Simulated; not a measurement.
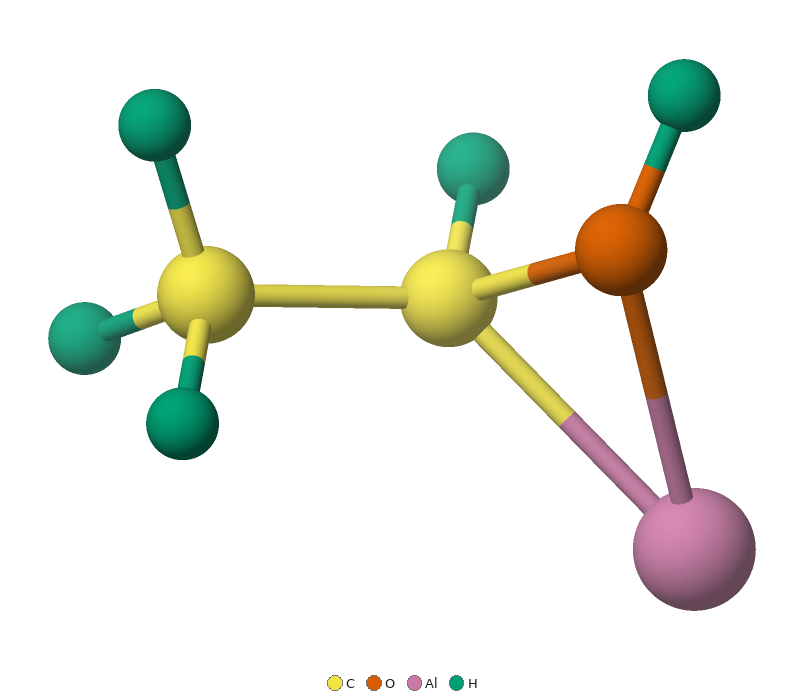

Ball-and-stick drawing of a structure. Every bond is drawn as one stick, whatever its order.

Identify the structure.

Formula C₂H₅AlO. This geometry has C1 symmetry. Coordination, clear cases only: 1 C tetrahedral; 1 O trigonal pyramidal.

The parts below concern this one geometry. Atoms keep their numbers from picture to picture. The geometry was computed by an optimisation with PBE0-D4/def2-TZVP. No frequency run is at hand to confirm it as a minimum.

## Electronic properties

No frequency run is at hand to confirm it as a minimum. Method: RKS PBE0-D4/def2-TZVPP.

What does the calculation give?

- HOMO energy (Kohn–Sham orbital): −5.31 eV
- LUMO energy (Kohn–Sham orbital): −1.07 eV
- HOMO–LUMO gap: 4.24 eV
- dispersion correction: −13.6 kJ/mol

## Charges

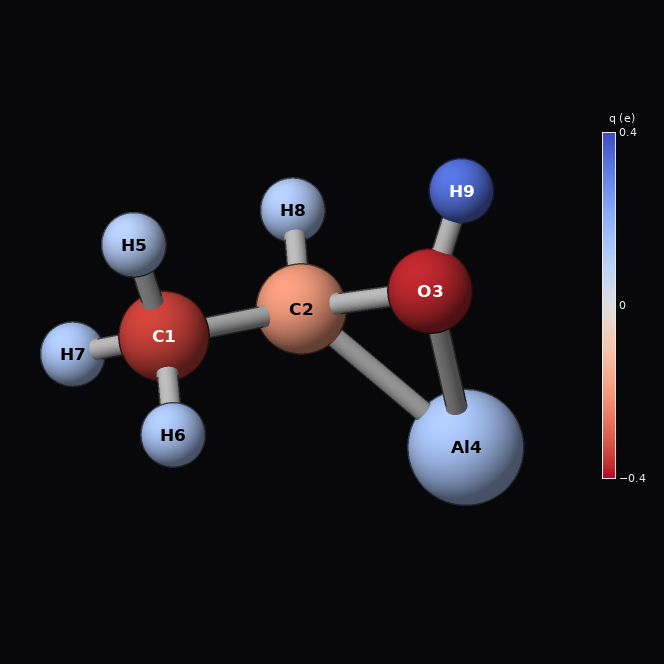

Atoms are coloured by their Mulliken charges. No frequency run is at hand to confirm it as a minimum. Level of theory: RKS PBE0-D4/def2-TZVP.

Give the Mulliken charges atom by atom.

| atom | value (e) |
| --- | --- |
| C1 | −0.34 |
| C2 | −0.19 |
| O3 | −0.37 |
| Al4 | 0.13 |
| H5 | 0.10 |
| H6 | 0.12 |
| H7 | 0.12 |
| H8 | 0.11 |
| H9 | 0.33 |

## Dipole moment

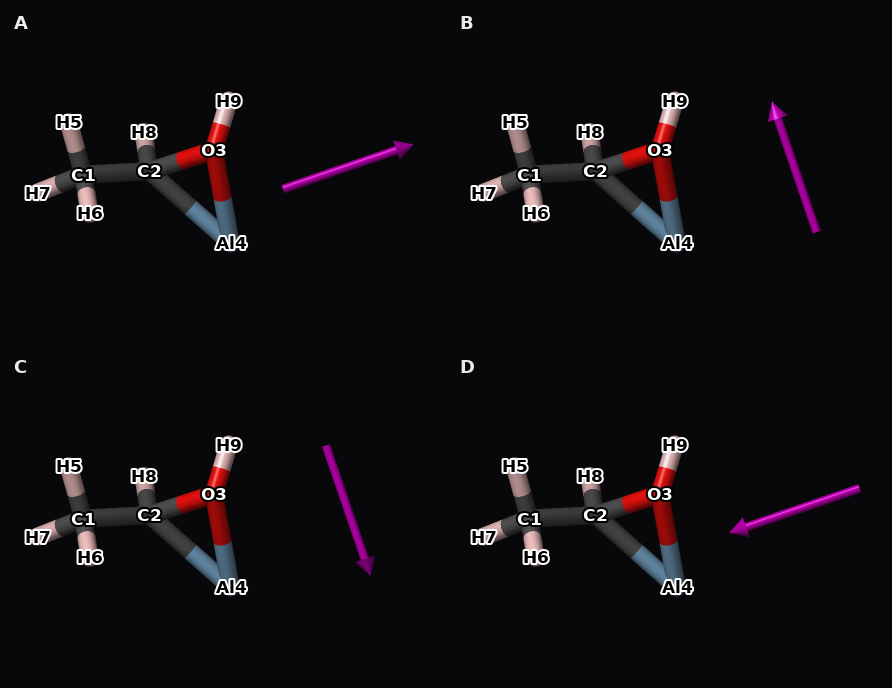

The same molecule four times, each with an arrow. No frequency run is at hand to confirm it as a minimum. Properties computed with RKS PBE0-D4/def2-TZVP.

> Which arrow points along the dipole moment, from the negative to the positive end?

B. The dipole moment is 2.67 D; it points from the side of Al4 to the side of H5 (the outermost atoms at the two ends).

Mulliken values depend strongly on the basis set and can even reverse the polarity of a bond.

Wall times with 9 atoms in the input: PBE0-D4/def2-TZVPP, 2.4 s; PBE0-D4/def2-TZVP, 37 s. They ran on 2 threads of Arm Neoverse V2. Launch command: `dft run in.yaml --threads 2 --pin off --events-out ev --progress --plain --max-ram 4352MiB`. This isn't a like-for-like benchmark. The hosts were shared, so the times are rough. The program was a development build.
